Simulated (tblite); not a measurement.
Run report: C5H8F2O, molecular dynamics

C5H8F2O, computed with GFN2-xTB Langevin dynamics, gas phase (tblite 0.8.0).

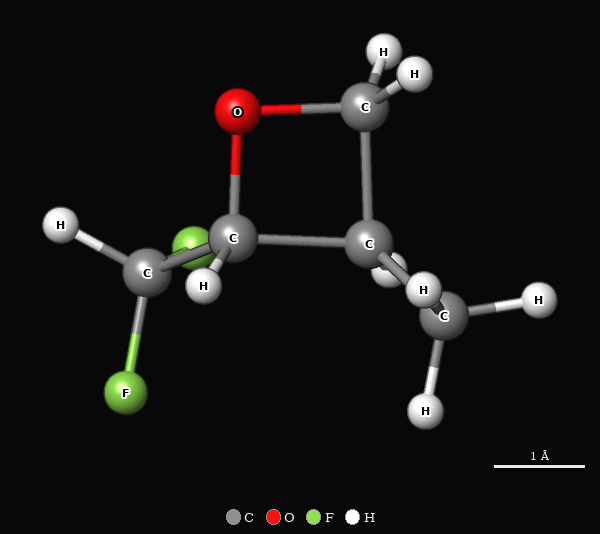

**Figure 1.** The starting structure (ball-and-stick view, seen at a tilt). Bond lengths as drawn: C–C 1.52 to 1.54 Å, C–F 1.35 to 1.36 Å, C–H 1.09 to 1.10 Å and C–O 1.42 to 1.44 Å.

Input:
```
{"job": {"kind": "md", "xc": "GFN2-xTB", "basis": "xTB", "temperature": 400, "steps": 2000, "every": 50}, "charge": 0, "multiplicity": 1}
C     -1.736089    -0.484271    -0.668026
C     -0.465452    -0.451443     0.157008
C     -0.519152     0.333256     1.476550
O      0.454569     1.272126     0.997228
C      0.577780     0.602545    -0.252318
C      2.006895     0.120924    -0.499832
F      2.157668    -0.263323    -1.791498
F      2.315853    -0.960910     0.251266
H     -2.154807     0.514600    -0.770236
H     -2.473596    -1.123008    -0.187712
H     -1.527341    -0.878421    -1.659965
H     -0.047264    -1.452782     0.260013
H     -1.472823     0.821864     1.689136
H     -0.162953    -0.194572     2.363617
H      0.295636     1.244244    -1.096637
H      2.743477     0.908113    -0.280003
```

The first line tells a small driver script what to run in tblite; the rest is the geometry in Å.

Command:
```bash
OMP_NUM_THREADS=1 python <driver script> task.json out
```

What the program printed:
```
t/fs     T/K      E/eV
    0.0   325.3   -770.07710
   25.0   225.1   -769.75119
   50.0   304.7   -769.64007
   75.0   243.1   -769.52414
  100.0   345.3   -769.45981
  125.0   321.5   -769.53799
  150.0   377.9   -769.48493
  175.0   339.4   -769.42442
  200.0   302.1   -769.39081
  225.0   464.2   -769.63486
  250.0   450.6   -769.38544
  275.0   391.0   -769.40390
  300.0   428.3   -769.33787
  325.0   416.4   -769.46895
  350.0   385.3   -769.46083
  375.0   325.8   -769.30786
  400.0   277.2   -769.24720
  425.0   442.0   -769.48000
  450.0   359.3   -769.27565
  475.0   381.1   -769.43167
  500.0   461.6   -769.68277
  525.0   338.4   -769.51387
  550.0   395.2   -769.42419
  575.0   338.0   -769.36848
  600.0   354.1   -769.28362
  625.0   429.7   -769.49685
  650.0   289.8   -769.34824
  675.0   370.0   -769.49186
  700.0   302.4   -769.25751
  725.0   421.0   -769.17796
  750.0   378.0   -769.15001
  775.0   458.2   -769.12360
  800.0   459.1   -768.97123
  825.0   499.4   -769.23724
  850.0   402.6   -769.29018
  875.0   487.9   -769.28830
  900.0   366.9   -769.22688
  925.0   387.0   -769.46338
  950.0   468.8   -769.54760
  975.0   477.3   -769.40638
 1000.0   347.1   -769.41831
```

Trajectory as extended XYZ (Å, eV, eV/Å), 6 of the 41 frames kept, from step=0 to step=40:
```
16
Properties=species:S:1:pos:R:3:forces:R:3 step=0 time_fs=0.0 energy=-770.07710 temperature=325.3
C    -1.7361   -0.4843   -0.6680    0.0011  -0.0008  -0.0015
C    -0.4655   -0.4514    0.1570   -0.0028  -0.0015   0.0039
C    -0.5192    0.3333    1.4766    0.0003   0.0017   0.0008
O     0.4546    1.2721    0.9972   -0.0020   0.0055   0.0052
C     0.5778    0.6025   -0.2523   -0.0031   0.0005   0.0019
C     2.0069    0.1209   -0.4998   -0.0003  -0.0058  -0.0012
F     2.1577   -0.2633   -1.7915   -0.0008   0.0015   0.0027
F     2.3159   -0.9609    0.2513    0.0025   0.0016  -0.0005
H    -2.1548    0.5146   -0.7702    0.0033  -0.0016   0.0015
H    -2.4736   -1.1230   -0.1877    0.0018  -0.0021  -0.0024
H    -1.5273   -0.8784   -1.6600   -0.0021  -0.0006  -0.0020
H    -0.0473   -1.4528    0.2600    0.0010  -0.0018  -0.0010
H    -1.4728    0.8219    1.6891    0.0044   0.0035  -0.0010
H    -0.1630   -0.1946    2.3636   -0.0004  -0.0010  -0.0043
H     0.2956    1.2442   -1.0966   -0.0007   0.0043  -0.0007
H     2.7435    0.9081   -0.2800   -0.0021  -0.0035  -0.0016
16
Properties=species:S:1:pos:R:3:forces:R:3 step=8 time_fs=200.0 energy=-769.39081 temperature=302.1
C    -2.0794   -0.2137   -0.7093   -0.6900   0.0691   1.3170
C    -0.8257   -0.4536    0.1560   -0.9490   2.3540   0.2093
C    -0.8695   -0.1192    1.6645    0.5175  -2.3944  -0.3932
O     0.3741    0.5158    1.6000    1.1224   0.9017   0.6784
C     0.3798    0.5930    0.2031   -0.5474  -1.8905  -0.9462
C     1.6207    0.0099   -0.4895    0.7126   0.0345  -1.0448
F     1.3398   -0.1657   -1.8540    0.1798   0.6277   1.0636
F     1.9575   -1.2356   -0.1108   -0.3396  -0.1427   0.4880
H    -2.4565    0.7839   -0.7808    0.2955   1.2861   0.8221
H    -3.0238   -0.7320   -0.3496    1.5896  -0.2347  -0.5691
H    -1.8068   -0.3419   -1.7139    0.1023  -1.2608  -1.3452
H    -0.4338   -1.4259    0.0103    0.2462  -0.8991  -0.3010
H    -1.6389    0.5162    1.9896   -1.0838   0.8455   0.3906
H    -0.7929   -1.0390    2.2705   -0.2810   0.3619   0.2149
H     0.1935    1.5978   -0.1481   -0.1281   0.3025  -0.3505
H     2.5764    0.5905   -0.3818   -0.7471   0.0390  -0.2338
16
Properties=species:S:1:pos:R:3:forces:R:3 step=16 time_fs=400.0 energy=-769.24720 temperature=277.2
C    -2.8392    0.1778    0.2708    1.7898  -0.2610   2.7515
C    -1.5284   -0.5774    0.5604    0.0176  -0.0827   1.0567
C    -1.0415   -0.5612    2.1229   -1.6812   3.5401  -1.7969
O    -0.1735    0.6238    1.7354   -0.8209  -1.6422   0.4435
C    -0.3596    0.3803    0.3508    1.1346  -0.1823  -0.3337
C     0.9563   -0.2945   -0.2079   -0.3243   2.0714   0.6589
F     1.0570   -0.3400   -1.5347   -0.3972   0.2591  -1.1469
F     1.0183   -1.5456    0.1731    0.3433  -1.4313   0.7968
H    -2.6579    1.1312    0.7106   -0.0825   1.1928   0.0391
H    -3.6557   -0.1859    0.8386   -0.8948  -0.8883  -0.0986
H    -2.9285    0.2495   -0.7451   -0.7382   0.0716  -2.2567
H    -1.4944   -1.4900   -0.0585    0.1684   0.0596   0.7897
H    -1.7906   -0.1796    2.9124    0.8042  -0.6611  -1.3160
H    -0.4859   -1.3496    2.5083    0.9379  -1.2952   0.2457
H    -0.5379    1.3152   -0.2007    0.0320  -0.2137  -0.0303
H     1.8325    0.3148    0.1340   -0.2887  -0.5370   0.1972
16
Properties=species:S:1:pos:R:3:forces:R:3 step=24 time_fs=600.0 energy=-769.28362 temperature=354.1
C    -2.6713   -0.1369   -0.1711   -0.4733   0.6820   0.2134
C    -1.4756   -0.4635    0.6801   -0.6089  -1.2416   1.5118
C    -1.3432    0.2422    2.0410    0.9290   0.3893  -0.1090
O    -0.3414    1.1212    1.5256    0.4294  -0.0263  -2.4456
C    -0.3064    0.3865    0.2321    1.6971  -0.0761   1.3554
C     1.0470   -0.3518    0.0576   -0.0018  -2.2318   0.7575
F     1.3936   -0.4681   -1.2231   -0.0102   0.3316  -0.3922
F     0.8944   -1.7667    0.4341    0.2494   2.0985  -0.2206
H    -2.8528    0.9231   -0.2598    0.4166   0.6986   0.2305
H    -3.6321   -0.4842    0.1339   -0.3986  -0.9190   0.5850
H    -2.4929   -0.4543   -1.1633    0.2171  -0.6727  -1.0281
H    -1.3676   -1.5485    0.9340    0.1763   0.6044  -1.2135
H    -2.2110    0.7959    2.3060   -0.7508   0.4005   0.6867
H    -0.8199   -0.2445    2.8887   -0.9513  -0.3921  -0.3589
H    -0.4463    0.9383   -0.7087   -0.0848   0.3347   0.5521
H     1.9484   -0.0081    0.6251   -0.8350   0.0200  -0.1244
16
Properties=species:S:1:pos:R:3:forces:R:3 step=32 time_fs=800.0 energy=-768.97123 temperature=459.1
C    -2.6173   -0.2496    0.4515    1.1301   0.6576  -1.2482
C    -1.3532   -0.3285    1.2904    0.3290  -0.9044  -0.1497
C    -1.1430    0.7811    2.3437   -2.8877  -1.5526   1.1790
O     0.0262    1.2087    1.7339    0.2487   2.5220   1.3881
C    -0.1256    0.3650    0.7035    1.4280  -2.9502  -2.8891
C     1.2834   -0.3747    0.4472   -1.0281  -0.2823   1.6497
F     1.7273   -0.5011   -0.8324   -0.6166   0.0418   1.0502
F     1.1360   -1.6706    1.0085    0.7667   1.3737  -0.8976
H    -2.6620    0.6945   -0.0912   -0.5484   0.7547   0.9282
H    -3.4442   -0.4902    1.0785   -0.6682   0.0300  -0.0808
H    -2.5361   -0.8493   -0.4505   -0.1028  -1.1666   0.4124
H    -1.2386   -1.3985    1.5267    0.2828   0.4906   0.5568
H    -2.0983    1.3660    2.3625    1.0682   0.6921  -0.3715
H    -1.0816    0.4090    3.3684    0.7251   0.0527   0.1744
H    -0.4325    0.6930   -0.2675    0.1273   1.3155  -0.9016
H     1.9895    0.2577    1.0827   -0.2541  -1.0748  -0.8001
16
Properties=species:S:1:pos:R:3:forces:R:3 step=40 time_fs=1000.0 energy=-769.41831 temperature=347.1
C    -2.2350   -0.6350    0.5377    1.1197  -1.5459  -0.1783
C    -1.0013   -0.0605    1.3211   -1.8885  -1.0127   0.1429
C    -1.2081    1.1942    2.1745   -1.3332   1.3155  -0.9166
O    -0.3369    1.9464    1.2667   -0.5693   0.1779   1.2924
C    -0.0766    0.7925    0.5401    2.7544  -0.3021  -0.0109
C     1.4844    0.4801    0.6664   -0.5070  -2.3909  -0.6992
F     2.0198    0.0850   -0.5409   -0.4608   0.6498   0.4567
F     1.8054   -0.6406    1.4553   -0.6752   1.3769  -0.3319
H    -3.1786   -0.1716    0.6688   -0.4598   1.0352   0.1866
H    -2.4398   -1.6927    0.8810    0.4959   0.9551  -0.4470
H    -1.9945   -0.6683   -0.5540   -0.2265  -0.0117   0.9259
H    -0.5468   -0.9162    1.7770    0.4550  -0.2351   0.5739
H    -2.2371    1.6262    2.0402    0.5349  -0.3989   0.2116
H    -0.9723    1.2982    3.2317    0.4790  -0.3852  -0.1468
H    -0.2628    0.8935   -0.4939   -0.2454   0.1960  -1.4009
H     1.9970    1.3426    1.0296    0.5270   0.5762   0.3415
```

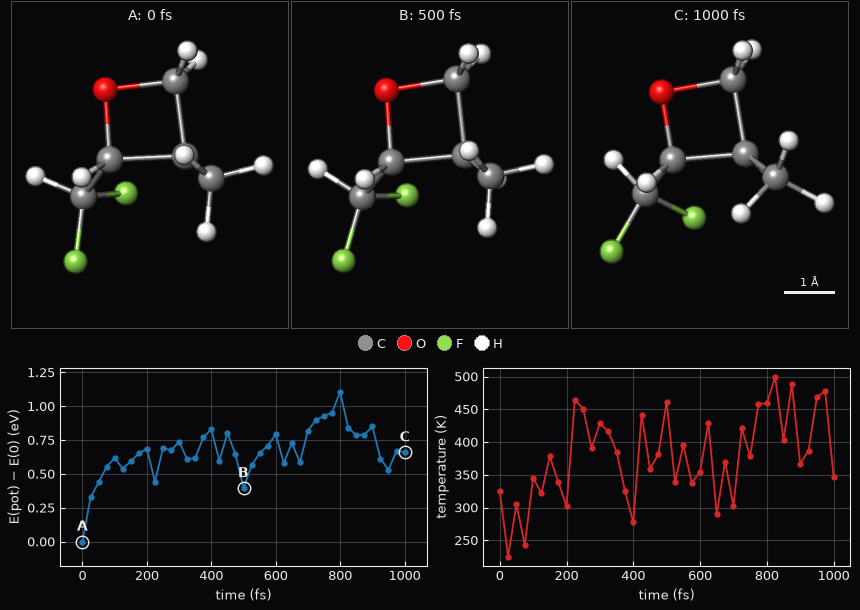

**Figure 2.** Frames of the molecular dynamics (ball-and-stick, seen at a tilt) above the curves, on which the letters mark them. The trajectory kept here has 41 frames over 1000 fs. The temperature starts at 325 K, ranges from 225 to 499 K and averages 402 K over the second half. The potential energy ends 0.659 eV above its first value. After an unweighted best fit of the last frame on the first, the root-mean-square displacement is 0.43 Å, and H9 has moved furthest (0.91 Å).

Results in brief:

- outcome: finished
- mean temperature over the second half: 402 K
- trajectory: 41 frames kept, 1000 fs
- hardware: 1 CPU thread, shared host
- wall time: 33 s
- peak memory: 0.19 GiB
